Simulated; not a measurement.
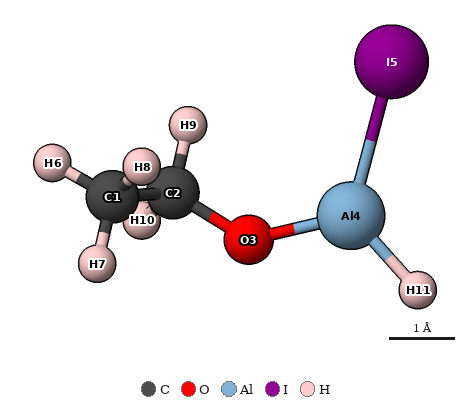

**Figure 1.** The structure (ball-and-stick view, seen at a tilt; atoms are numbered from 1 in the order of the input). Sticks mark near contacts. Bond lengths as drawn: Al–H 1.57 Å, Al–I 2.47 Å, Al–O 1.67 Å, C–C 1.51 Å, C–H 1.09 to 1.10 Å and C–O 1.41 Å.

**What a change does: single-point calculation on C2H6AlIO**

System: C2H6AlIO, SMILES CC[O][AlH][I].
Method of the first run: RKS PBE-D4/def2-TZVPP.

The geometry comes from this level: PBE0-D4/def2-TZVP. Text and figures count atoms from 1; the logs count them from 0 in places.

## The input, the first run
```yaml
crystal:
  periodic: [false, false, false]
  atoms:
    - {symbol: C, position_ang: [0.152486, -0.641841, 1.476730]}
    - {symbol: C, position_ang: [-0.620328, 0.261443, 0.543657]}
    - {symbol: O, position_ang: [-0.592251, -0.230336, -0.773144]}
    - {symbol: Al, position_ang: [0.216882, 0.161908, -2.185662]}
    - {symbol: I, position_ang: [1.762010, 2.094210, -2.151187]}
    - {symbol: H, position_ang: [0.080617, -0.279491, 2.505371]}
    - {symbol: H, position_ang: [-0.242120, -1.659317, 1.439696]}
    - {symbol: H, position_ang: [1.209389, -0.671725, 1.199661]}
    - {symbol: H, position_ang: [-0.211635, 1.279460, 0.584587]}
    - {symbol: H, position_ang: [-1.668079, 0.318522, 0.859186]}
    - {symbol: H, position_ang: [-0.021772, -0.689834, -3.478295]}
basis:
  gaussian: {orbitals: def2-TZVPP}
hamiltonian: {xc: pbe, dispersion: d4}
output: {forces: true, orbitals: {seedname: orbitals}}
```

Launched with:
```bash
dft run in.yaml --threads 4 --pin off --events-out ev --progress --plain --max-ram 10444MiB
```

Hardware: 4 threads of Arm Neoverse V1, 23 GiB of memory available, shared host.

## Output (the first run)
```
Functional definition: PBE
  parameter kappa = 0.804
  parameter beta = 0.06672455060314922
  exchange = pbe_x(kappa = kappa, mu = beta*pi^2/3)
  correlation = pbe_c(beta = beta)
1501 factors; their error is unknown
mean field evaluation 1: about -18898.9101 eV, gradient 7.9e1 eV
mean field evaluation 2: about -18784.7946 eV, gradient 2.1e2 eV
mean field evaluation 4: about -18911.6889 eV, gradient 1.9e1 eV
mean field evaluation 8: about -18912.3365 eV, gradient 2.4e-1 eV
mean field evaluation 16: about -18912.3046 eV, gradient 1.1e-2 eV
mean field -18912.30460341 eV, -695.0143749548 hartree, gradient 3.8e-5 eV, S^2 0.000000; 0 other end points of the search recorded, 0 dependent functions left out
the calculation of the forces begins
reference -18912.30465201 eV, -695.0143767410 hartree; 32, 32 occupied and 237, 237 virtual orbitals, 1501 factors
Total energy: -18912.54309358 eV, -695.0231393069 hartree
Atom 0 at     0.152486    -0.641841     1.476730 Å, force     0.016901    -0.021373     0.036116 eV/Å
Atom 1 at    -0.620328     0.261443     0.543657 Å, force     0.007852     0.101514     0.222731 eV/Å
Atom 2 at    -0.592251    -0.230336    -0.773144 Å, force    -0.244292    -0.306076    -0.107407 eV/Å
Atom 3 at     0.216882     0.161908    -2.185662 Å, force     0.161930     0.057114    -0.318855 eV/Å
Atom 4 at     1.762010     2.094210    -2.151187 Å, force     0.116228     0.147663     0.001070 eV/Å
Atom 5 at     0.080617    -0.279491     2.505371 Å, force    -0.009520     0.062476     0.206670 eV/Å
Atom 6 at    -0.242120    -1.659317     1.439696 Å, force    -0.071433    -0.204581     0.002974 eV/Å
Atom 7 at     1.209389    -0.671725     1.199661 Å, force     0.207184    -0.008463    -0.048873 eV/Å
Atom 8 at    -0.211635     1.279460     0.584587 Å, force     0.081089     0.228201     0.019406 eV/Å
Atom 9 at    -1.668079     0.318522     0.859186 Å, force    -0.233480     0.020647     0.073500 eV/Å
Atom 10 at    -0.021772    -0.689834    -3.478295 Å, force    -0.032460    -0.077123    -0.087333 eV/Å
Dipole moment:    -0.088569    -0.058798     0.196017 e Å
```

For the second run the input was changed thus:
```diff
-hamiltonian: {xc: pbe, dispersion: d4}
+hamiltonian: {xc: {name: B3LYP}, dispersion: d4}
```

How does the second run compare with the first run?

The total energies belong to different models, so their difference says nothing on which is more stable or more accurate. The largest force goes from 0.406 to 0.372 eV/Å. The HOMO goes from −6.63 to −7.51 eV. The LUMO goes from −1.78 to −1.22 eV. On the same kind of shared host the second run took about 2 times as long.

## Output (the second run)
```
Functional definition: B3LYP
  parameter a0 = 0.2
  parameter ax = 0.72
  parameter ac = 0.81
  exchange = (1 - a0 - ax)*slater_x + ax*b88_x + a0*exact_x
  correlation = (1 - ac)*vwn_rpa_c + ac*lyp_c
1569 factors; their error is unknown
mean field evaluation 1: about -18914.6825 eV, gradient 7.1e1 eV
mean field evaluation 2: about -18873.0210 eV, gradient 1.5e2 eV
mean field evaluation 4: about -18924.7412 eV, gradient 1.0e1 eV
mean field evaluation 8: about -18924.9426 eV, gradient 1.8e-1 eV
mean field evaluation 16: about -18925.1545 eV, gradient 8.8e-4 eV
mean field -18925.15451729 eV, -695.4866005801 hartree, gradient 3.1e-5 eV, S^2 0.000000; 0 other end points of the search recorded, 0 dependent functions left out
the calculation of the forces begins
reference -18925.15482204 eV, -695.4866117793 hartree; 32, 32 occupied and 237, 237 virtual orbitals, 1569 factors
Total energy: -18925.53874954 eV, -695.5007208549 hartree
Atom 0 at     0.152486    -0.641841     1.476730 Å, force     0.111874    -0.127481     0.140579 eV/Å
Atom 1 at    -0.620328     0.261443     0.543657 Å, force    -0.145172     0.254122     0.229910 eV/Å
Atom 2 at    -0.592251    -0.230336    -0.773144 Å, force    -0.016776    -0.097682    -0.237932 eV/Å
Atom 3 at     0.216882     0.161908    -2.185662 Å, force    -0.055134    -0.151307    -0.193329 eV/Å
Atom 4 at     1.762010     2.094210    -2.151187 Å, force     0.082903     0.102891     0.001406 eV/Å
Atom 5 at     0.080617    -0.279491     2.505371 Å, force     0.009356    -0.022301    -0.039357 eV/Å
Atom 6 at    -0.242120    -1.659317     1.439696 Å, force     0.025414     0.044049     0.007843 eV/Å
Atom 7 at     1.209389    -0.671725     1.199661 Å, force    -0.047489    -0.005968     0.018645 eV/Å
Atom 8 at    -0.211635     1.279460     0.584587 Å, force    -0.035658    -0.059165    -0.000761 eV/Å
Atom 9 at    -1.668079     0.318522     0.859186 Å, force     0.056613     0.007357    -0.016402 eV/Å
Atom 10 at    -0.021772    -0.689834    -3.478295 Å, force     0.014070     0.055484     0.089398 eV/Å
Dipole moment:    -0.091972    -0.062509     0.189875 e Å
```

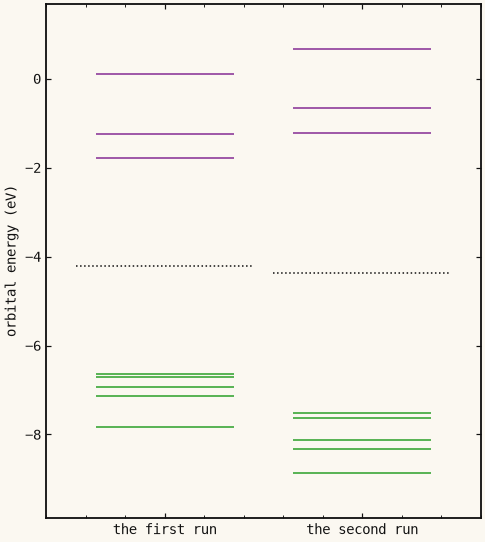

**Figure 2.** The five highest filled and three lowest empty orbital energies of the two runs; the dotted lines part filled from empty levels. The HOMO–LUMO gap is 4.86 eV in the first run and 6.30 eV in the second run.

## The two runs side by side

| quantity | the first run | the second run |
| --- | --- | --- |
| outcome | converged | converged |
| total energy (hartree) | −695.023139 | −695.500721 |
| HOMO (eV) | −6.63 | −7.51 |
| LUMO (eV) | −1.78 | −1.22 |
| dipole moment (D) | 1.07 | 1.06 |
| largest force (eV/Å) | 0.406 | 0.372 |
| basis functions | 269 | 269 |
| wall time (shared host) | 3.5 s | 7 s |
